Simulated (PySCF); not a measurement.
## C9H8F2: geometry relaxation

C9H8F2, SMILES C=C(c1ccccc1)C(F)F, computed with PBE0-D3(BJ)/def2-SVP geometry optimisation, gas phase (PySCF 2.14.0).

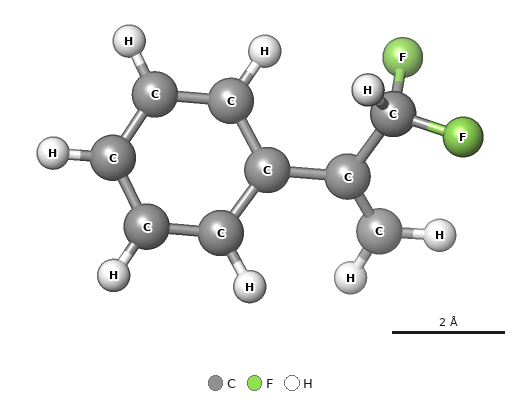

*The structure as given in the input (ball-and-stick view, seen at a tilt).*

### Input
```
{"job": {"xc": "PBE0", "basis": "def2-SVP", "d3": "d3bj", "grid": 1, "shake": 0.01, "kind": "geom"}, "charge": 0, "multiplicity": 1}
C     -1.973570     0.328560    -1.494450
C     -1.421740    -0.039760    -0.369610
C      0.007430     0.058240    -0.113480
C      0.793130     1.147780    -0.586750
C      2.113290     1.234400    -0.346120
C      2.759400     0.258270     0.386270
C      2.055200    -0.832770     0.864940
C      0.702290    -0.921070     0.620860
C     -2.253090    -0.630400     0.759730
F     -2.325980    -1.994480     0.637930
F     -3.541000    -0.200100     0.707810
H     -3.050750     0.268430    -1.639960
H     -1.448410     0.772430    -2.321220
H      0.239700     1.928510    -1.126820
H      2.665920     2.079770    -0.706650
H      3.822260     0.344030     0.589530
H      2.547740    -1.595160     1.423580
H      0.132820    -1.781180     0.989910
H     -1.855350    -0.418430     1.745250
```

The first line tells a small driver script what to run in PySCF; the rest is the geometry in Å.

Run on 1 CPU thread, shared host.

Launch command:
```bash
OMP_NUM_THREADS=1 python <driver script> task.json out
```

### The program's output
```
step   0  E = -546.44441144  max force = 0.064172
step   1  E = -546.45260648  max force = 0.010823
step   2  E = -546.45274739  max force = 0.003757
step   3  E = -546.45302715  max force = 0.002425
step   4  E = -546.45310022  max force = 0.001263
step   5  E = -546.45315354  max force = 0.001204
step   6  E = -546.45313726  max force = 0.001766
step   7  E = -546.45317727  max force = 0.000602
step   8  E = -546.45317868  max force = 0.000213
optimisation converged
```

### Trajectory as extended XYZ (Å, eV, eV/Å), 9 frames, from step=0 to step=8
```
19
Properties=species:S:1:pos:R:3:forces:R:3 step=0 energy=-14869.50982
C    -1.9736    0.3286   -1.4945   -1.6718   0.6281  -1.2985
C    -1.4217   -0.0398   -0.3696    0.4479  -0.6858   1.8648
C     0.0074    0.0582   -0.1135    1.8684   0.3228   0.1965
C     0.7931    1.1478   -0.5867   -3.2999  -0.4364  -0.4205
C     2.1133    1.2344   -0.3461    1.3946   0.2058   0.2315
C     2.7594    0.2583    0.3863    0.5780  -0.4043   0.2764
C     2.0552   -0.8328    0.8649   -0.0126   0.6541  -0.3171
C     0.7023   -0.9211    0.6209   -1.3995  -0.2641  -0.0945
C    -2.2531   -0.6304    0.7597   -0.9581  -0.6130  -1.0525
F    -2.3260   -1.9945    0.6379    0.3074   0.3318   0.0395
F    -3.5410   -0.2001    0.7078    0.4397   0.1089  -0.0080
H    -3.0507    0.2684   -1.6400   -0.2120  -0.0911   0.1267
H    -1.4484    0.7724   -2.3212    0.6339   0.0753  -0.3981
H     0.2397    1.9285   -1.1268    0.3239   0.0082   0.0253
H     2.6659    2.0798   -0.7067    0.4085   0.6049  -0.2599
H     3.8223    0.3440    0.5895    0.2672   0.0335   0.0267
H     2.5477   -1.5952    1.4236    0.4693  -0.7189   0.5239
H     0.1328   -1.7812    0.9899    0.1315  -0.0199  -0.0011
H    -1.8554   -0.4184    1.7452    0.2838   0.2602   0.5388
19
Properties=species:S:1:pos:R:3:forces:R:3 step=1 energy=-14869.73282
C    -2.0219    0.3665   -1.4953    0.0926   0.0949   0.1805
C    -1.4331   -0.0447   -0.3635   -0.0837  -0.0489  -0.2574
C     0.0159    0.0847   -0.0891   -0.3101  -0.0919   0.0080
C     0.7367    1.1863   -0.5653    0.5565  -0.0540   0.1098
C     2.1102    1.2915   -0.3192   -0.3358   0.0877  -0.0998
C     2.7700    0.3091    0.4145    0.0569   0.0291  -0.0023
C     2.0544   -0.7807    0.9019    0.0187  -0.1673   0.1216
C     0.6882   -0.8957    0.6573    0.2373   0.0578   0.0078
C    -2.2624   -0.7465    0.6828    0.4635   0.0413   0.2791
F    -2.0436   -2.0896    0.6057   -0.1696  -0.0621  -0.0383
F    -3.5769   -0.5368    0.5177   -0.0904  -0.0275  -0.0461
H    -3.0985    0.2660   -1.6266   -0.0846  -0.0251  -0.0206
H    -1.4487    0.8186   -2.3070    0.0323   0.0048  -0.0054
H     0.2309    1.9759   -1.1184   -0.1104   0.0642  -0.0458
H     2.6608    2.1582   -0.6943   -0.0123  -0.0147   0.0030
H     3.8406    0.3977    0.6105    0.0150  -0.0046   0.0040
H     2.5660   -1.5599    1.4793   -0.0567   0.0938  -0.0709
H     0.1530   -1.7709    1.0243   -0.0412  -0.0069  -0.0036
H    -1.9674   -0.4368    1.7066   -0.1780   0.0294  -0.1235
19
Properties=species:S:1:pos:R:3:forces:R:3 step=2 energy=-14869.73665
C    -1.9875    0.3842   -1.4793   -0.1164   0.0283   0.0148
C    -1.4291   -0.0731   -0.3521    0.0973  -0.0775  -0.0454
C     0.0206    0.0453   -0.0734   -0.0960  -0.0327   0.0455
C     0.7264    1.1553   -0.5575    0.1932   0.1496  -0.0380
C     2.0936    1.2992   -0.3310   -0.1661  -0.1069   0.0221
C     2.7771    0.3297    0.4013    0.0707  -0.0151   0.0264
C     2.0878   -0.7745    0.9011    0.0041   0.0133  -0.0067
C     0.7218   -0.9195    0.6691   -0.0100   0.0797  -0.0413
C    -2.2936   -0.7552    0.6810    0.1267  -0.1243  -0.0401
F    -2.1488   -2.1086    0.5970    0.1323   0.0998   0.0494
F    -3.5958   -0.4957    0.4793   -0.1899   0.0698  -0.0149
H    -3.0650    0.3125   -1.6403    0.0116  -0.0017   0.0137
H    -1.3831    0.8398   -2.2667   -0.0080  -0.0247   0.0005
H     0.1906    1.9325   -1.1071   -0.0101  -0.0029   0.0218
H     2.6202    2.1755   -0.7169   -0.0023  -0.0106   0.0076
H     3.8482    0.4382    0.5871    0.0039  -0.0098   0.0109
H     2.6198   -1.5379    1.4743    0.0002   0.0100  -0.0084
H     0.2040   -1.8026    1.0445   -0.0571  -0.0308   0.0084
H    -2.0331   -0.4524    1.7114    0.0161  -0.0136  -0.0262
19
Properties=species:S:1:pos:R:3:forces:R:3 step=3 energy=-14869.74426
C    -2.0119    0.3765   -1.4846   -0.0188   0.0619   0.0032
C    -1.4296   -0.0679   -0.3644    0.0546  -0.0475  -0.0084
C     0.0189    0.0599   -0.0856   -0.0051  -0.0323   0.0112
C     0.7379    1.1662   -0.5619    0.0508   0.0896  -0.0482
C     2.1031    1.2970   -0.3224   -0.0787  -0.0385   0.0079
C     2.7791    0.3244    0.4132    0.0135  -0.0177   0.0149
C     2.0776   -0.7752    0.9049    0.0041   0.0322  -0.0162
C     0.7127   -0.9074    0.6600   -0.0279  -0.0084   0.0048
C    -2.2753   -0.7557    0.6791    0.0558  -0.0916  -0.0301
F    -2.1126   -2.1066    0.5989    0.0819   0.0644   0.0409
F    -3.5843   -0.5121    0.4898   -0.1247   0.0311   0.0011
H    -3.0908    0.2887   -1.6275    0.0214  -0.0026   0.0125
H    -1.4266    0.8366   -2.2837    0.0047  -0.0094  -0.0033
H     0.2128    1.9489   -1.1143   -0.0103  -0.0045   0.0104
H     2.6380    2.1704   -0.7027    0.0011  -0.0002   0.0022
H     3.8495    0.4264    0.6070   -0.0038  -0.0028   0.0040
H     2.5982   -1.5437    1.4810   -0.0005  -0.0024  -0.0005
H     0.1855   -1.7879    1.0300   -0.0259  -0.0152   0.0031
H    -2.0081   -0.4458    1.7051    0.0079  -0.0060  -0.0095
19
Properties=species:S:1:pos:R:3:forces:R:3 step=4 energy=-14869.74625
C    -2.0129    0.3834   -1.4870   -0.0363   0.0316   0.0335
C    -1.4277   -0.0658   -0.3703   -0.0382  -0.0306  -0.0308
C     0.0176    0.0651   -0.0915   -0.0344  -0.0187  -0.0098
C     0.7346    1.1737   -0.5692    0.0490  -0.0650   0.0448
C     2.0976    1.2959   -0.3207    0.0103   0.0537  -0.0267
C     2.7704    0.3230    0.4183   -0.0034  -0.0083   0.0045
C     2.0664   -0.7748    0.9079    0.0145  -0.0024   0.0055
C     0.7027   -0.9053    0.6577    0.0153   0.0205  -0.0014
C    -2.2611   -0.7631    0.6769    0.0228   0.0100   0.0135
F    -2.0596   -2.1081    0.6110   -0.0434  -0.0119  -0.0105
F    -3.5791   -0.5482    0.4942    0.0471  -0.0308  -0.0262
H    -3.0915    0.2918   -1.6242   -0.0100  -0.0005  -0.0096
H    -1.4310    0.8466   -2.2869   -0.0031  -0.0032   0.0062
H     0.2113    1.9565   -1.1232    0.0008  -0.0105   0.0147
H     2.6379    2.1671   -0.6985    0.0107   0.0057   0.0027
H     3.8400    0.4239    0.6163   -0.0020   0.0055  -0.0009
H     2.5833   -1.5438    1.4866    0.0058  -0.0012   0.0011
H     0.1690   -1.7839    1.0253    0.0190   0.0255  -0.0122
H    -1.9939   -0.4414    1.6989   -0.0245   0.0307   0.0015
19
Properties=species:S:1:pos:R:3:forces:R:3 step=5 energy=-14869.74770
C    -2.0185    0.3858   -1.4838   -0.0060   0.0253  -0.0001
C    -1.4279   -0.0720   -0.3736   -0.0092  -0.0100   0.0046
C     0.0180    0.0607   -0.0933    0.0357  -0.0168  -0.0034
C     0.7377    1.1699   -0.5665   -0.0619   0.0198  -0.0270
C     2.0994    1.3014   -0.3197    0.0073  -0.0268   0.0196
C     2.7726    0.3290    0.4200    0.0085  -0.0022   0.0038
C     2.0703   -0.7707    0.9082    0.0086   0.0061  -0.0025
C     0.7070   -0.9063    0.6564    0.0005   0.0065  -0.0009
C    -2.2615   -0.7699    0.6725   -0.0259   0.0041  -0.0121
F    -2.0545   -2.1142    0.6157   -0.0133  -0.0077  -0.0003
F    -3.5796   -0.5644    0.4773    0.0330  -0.0229  -0.0028
H    -3.0976    0.2949   -1.6189    0.0043  -0.0020  -0.0022
H    -1.4388    0.8523   -2.2833   -0.0027   0.0065   0.0036
H     0.2107    1.9517   -1.1183    0.0029   0.0008   0.0004
H     2.6369    2.1749   -0.6965   -0.0033  -0.0002   0.0034
H     3.8416    0.4321    0.6203    0.0013   0.0010   0.0015
H     2.5888   -1.5380    1.4875    0.0073  -0.0064   0.0048
H     0.1758   -1.7861    1.0237    0.0194   0.0081  -0.0030
H    -2.0065   -0.4384    1.6941   -0.0066   0.0167   0.0127
19
Properties=species:S:1:pos:R:3:forces:R:3 step=6 energy=-14869.74726
C    -2.0211    0.3916   -1.4774    0.0118   0.0078  -0.0214
C    -1.4277   -0.0819   -0.3752    0.0272  -0.0167   0.0467
C     0.0194    0.0533   -0.0945    0.0376   0.0131  -0.0132
C     0.7310    1.1677   -0.5675   -0.0285  -0.0387   0.0231
C     2.0915    1.3026   -0.3174    0.0908   0.0732  -0.0215
C     2.7776    0.3380    0.4216   -0.0667  -0.0104  -0.0089
C     2.0825   -0.7660    0.9096   -0.0151   0.0408  -0.0314
C     0.7198   -0.9063    0.6546   -0.0634  -0.0532   0.0164
C    -2.2646   -0.7821    0.6669   -0.0590  -0.0191  -0.0448
F    -2.0500   -2.1254    0.6223    0.0437   0.0071   0.0177
F    -3.5815   -0.5906    0.4519   -0.0139   0.0036   0.0195
H    -3.1003    0.3019   -1.6137    0.0150   0.0011   0.0066
H    -1.4421    0.8680   -2.2713   -0.0034   0.0048  -0.0029
H     0.1991    1.9478   -1.1172    0.0247   0.0019   0.0007
H     2.6234    2.1797   -0.6935    0.0008   0.0115  -0.0022
H     3.8457    0.4507    0.6212   -0.0064   0.0097  -0.0070
H     2.6046   -1.5304    1.4896   -0.0066  -0.0097   0.0029
H     0.1953   -1.7887    1.0228   -0.0067  -0.0201   0.0070
H    -2.0288   -0.4375    1.6889    0.0183  -0.0068   0.0128
19
Properties=species:S:1:pos:R:3:forces:R:3 step=7 energy=-14869.74835
C    -2.0214    0.3926   -1.4758    0.0073  -0.0004   0.0024
C    -1.4276   -0.0835   -0.3747    0.0102   0.0049   0.0083
C     0.0194    0.0531   -0.0950    0.0152   0.0079  -0.0027
C     0.7309    1.1684   -0.5672   -0.0309  -0.0032  -0.0019
C     2.0917    1.3090   -0.3193    0.0133  -0.0048   0.0065
C     2.7735    0.3422    0.4201   -0.0033   0.0058  -0.0032
C     2.0794   -0.7626    0.9072    0.0004  -0.0049   0.0005
C     0.7171   -0.9081    0.6542   -0.0075   0.0003  -0.0035
C    -2.2621   -0.7880    0.6666   -0.0251   0.0008  -0.0123
F    -2.0341   -2.1292    0.6267    0.0157  -0.0089   0.0061
F    -3.5804   -0.6080    0.4512    0.0044   0.0019   0.0058
H    -3.1001    0.3009   -1.6116    0.0002   0.0014   0.0002
H    -1.4440    0.8739   -2.2681   -0.0017   0.0015  -0.0017
H     0.1988    1.9477   -1.1172    0.0033   0.0057  -0.0034
H     2.6229    2.1870   -0.6946   -0.0059   0.0018   0.0004
H     3.8414    0.4546    0.6212    0.0007   0.0014  -0.0007
H     2.6031   -1.5262    1.4873   -0.0011   0.0000  -0.0025
H     0.1943   -1.7917    1.0223   -0.0009  -0.0065   0.0016
H    -2.0286   -0.4394    1.6883    0.0059  -0.0048   0.0000
19
Properties=species:S:1:pos:R:3:forces:R:3 step=8 energy=-14869.74839
C    -2.0231    0.3922   -1.4730    0.0039  -0.0019   0.0002
C    -1.4277   -0.0859   -0.3736   -0.0011   0.0008  -0.0001
C     0.0191    0.0532   -0.0953    0.0026   0.0027  -0.0010
C     0.7277    1.1702   -0.5672   -0.0110   0.0048  -0.0028
C     2.0884    1.3134   -0.3197   -0.0002  -0.0103   0.0066
C     2.7721    0.3470    0.4184    0.0097   0.0059  -0.0010
C     2.0810   -0.7601    0.9047   -0.0050   0.0017  -0.0032
C     0.7187   -0.9077    0.6524    0.0034  -0.0041   0.0011
C    -2.2595   -0.7942    0.6672   -0.0077   0.0087   0.0019
F    -2.0231   -2.1342    0.6299    0.0006  -0.0056  -0.0018
F    -3.5786   -0.6212    0.4515    0.0068  -0.0031   0.0010
H    -3.1018    0.2996   -1.6087   -0.0008  -0.0014   0.0023
H    -1.4471    0.8760   -2.2647   -0.0015   0.0025   0.0001
H     0.1945    1.9491   -1.1167   -0.0006   0.0025  -0.0002
H     2.6173    2.1930   -0.6944   -0.0033   0.0005   0.0011
H     3.8398    0.4615    0.6190    0.0014   0.0006  -0.0002
H     2.6064   -1.5234    1.4836    0.0005   0.0014  -0.0030
H     0.1978   -1.7928    1.0201    0.0008  -0.0011  -0.0008
H    -2.0278   -0.4430    1.6885    0.0016  -0.0044  -0.0002
```

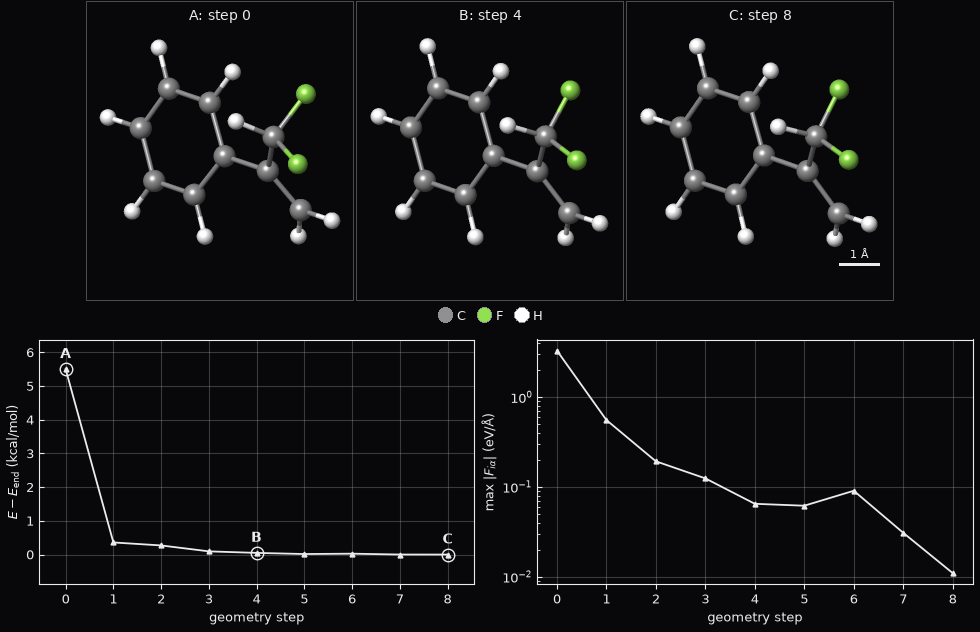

*Frames of the relaxation (ball-and-stick view, seen at a tilt) above the curves, on which the letters mark them (steps are counted from 0).*

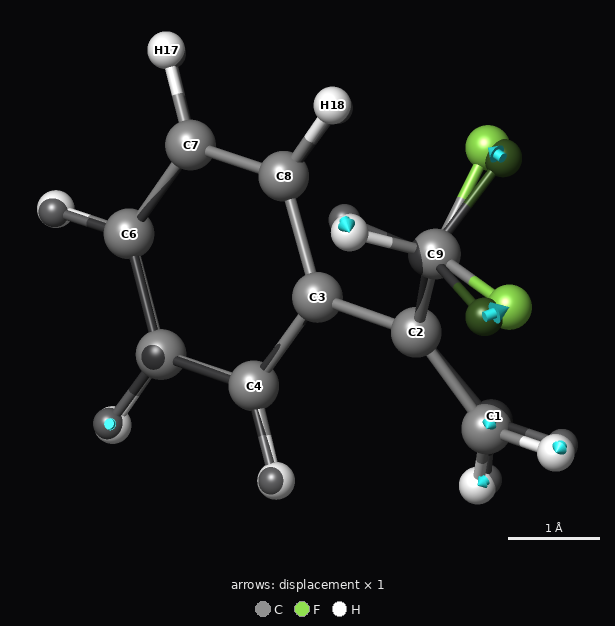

*Start (faint) and end (solid) with the displacements as teal arrows, at true length (ball-and-stick view, seen at a tilt). The two geometries are laid on each other by the best rigid fit.*

The energy falls by 5.50 kcal/mol in 8 geometry steps. Largest force component: 3.3 eV/Å at the start, 0.011 eV/Å at the end. The largest move after the best rigid fit is that of F11, 0.32 Å. Largest moves by element: F 0.32 Å, H 0.20 Å, C 0.13 Å. Among the contacts that change: C4–C5 1.345 → 1.390 Å, C1–C2 1.306 → 1.339 Å, C2–C3 1.455 → 1.480 Å, C9–H19 1.084 → 1.105 Å. Among the angles that change: H12–C1–H13 113.8° → 118.0°, C3–C4–H14 115.4° → 119.3°, C2–C1–H13 124.9° → 121.3°. (Atoms are counted from 1 in the order of the input.)

### Results in brief

- outcome: converged
- total energy: −546.453179 hartree
- dipole moment: 2.07 D
- point group: C1
- wall time: 5.3 min
- peak memory: 0.87 GiB

Hardware used: one thread of AMD EPYC. The machine was shared with other jobs.
